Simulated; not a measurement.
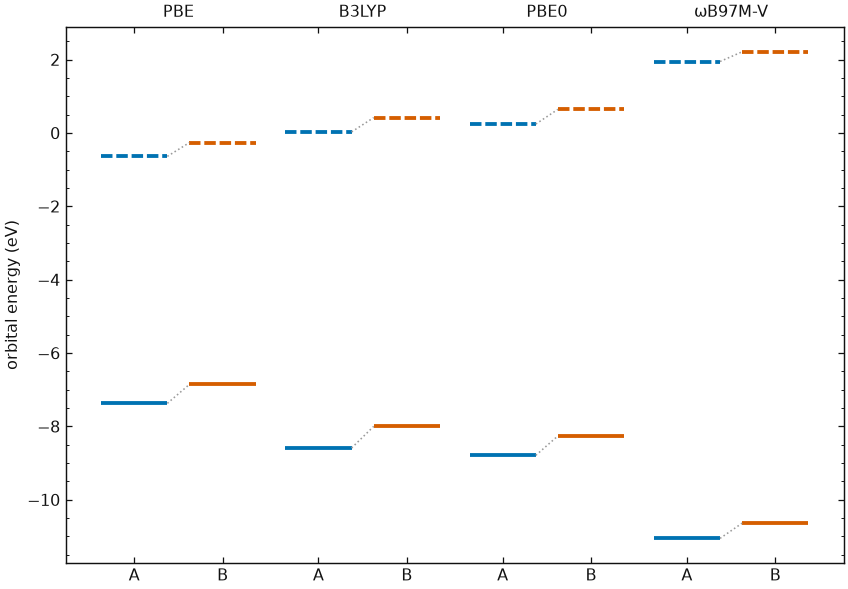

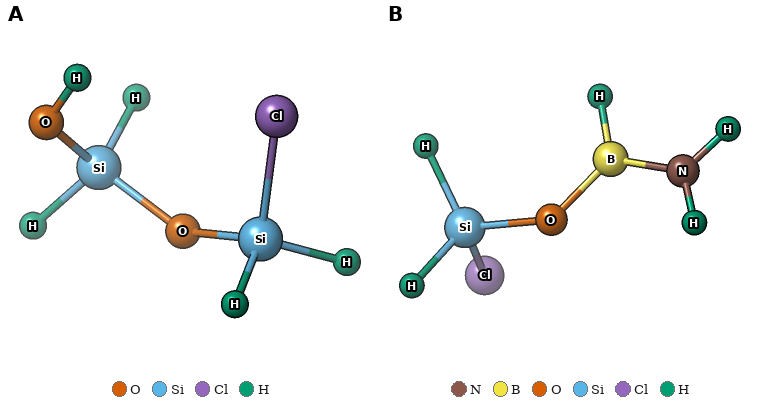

One change: A, Si₂H₅O₂Cl (SMILES O[SiH2]O[SiH2]Cl), becomes B, BSiNH₅OCl (SMILES NBO[SiH2]Cl). SiH₃O (bound through Si) on O is replaced by BNH₃ (bound through B). HOMO (solid) and LUMO (dashed) computed in def2-TZVPP at PBE0-D4/def2-TZVP geometries, both minima by their frequencies, gas phase. Empty levels above zero depend strongly on the basis.

Q: What does the change do to HOMO and LUMO?

A: PBE: the HOMO rises by 0.52 eV, the LUMO rises by 0.38 eV, and the separation goes from 6.73 to 6.59 eV. B3LYP: the HOMO rises by 0.59 eV, the LUMO rises by 0.39 eV, and the separation goes from 8.62 to 8.42 eV. PBE0: the HOMO rises by 0.53 eV, the LUMO rises by 0.40 eV, and the separation goes from 9.03 to 8.90 eV. ωB97M-V: the HOMO rises by 0.42 eV, the LUMO rises by 0.27 eV, and the separation goes from 13.00 to 12.85 eV.

Q: Do the functionals agree on the effect?

A: They agree on the direction for both levels; the HOMO shift lies between 0.42 and 0.59 eV and the LUMO shift between 0.27 and 0.40 eV, while the separations themselves differ by up to 6.3 eV between functionals.

Known limits of this run: one conformer of each flexible molecule.
